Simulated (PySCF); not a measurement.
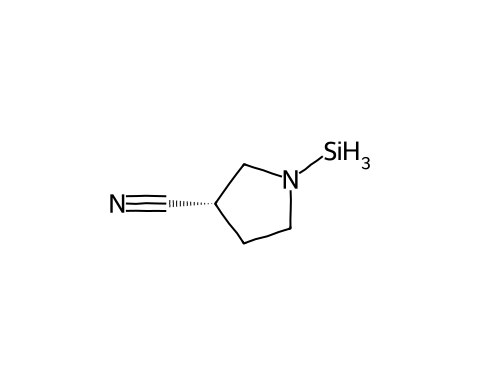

(Drawn from a calculation with PySCF.)

Write the SMILES.

Answer. N#C[C@H]1CCN([SiH3])C1

What is the molecular formula?

Answer. C5H10N2Si.

An optimisation with GFN2-xTB gave a structure of which point group?

Answer. C1.

Time and hardware: the TDDFT B3LYP/def2-SVPD run behind this (18 atoms in its input) needed 52 s (wall time) on one thread (processor not recorded).
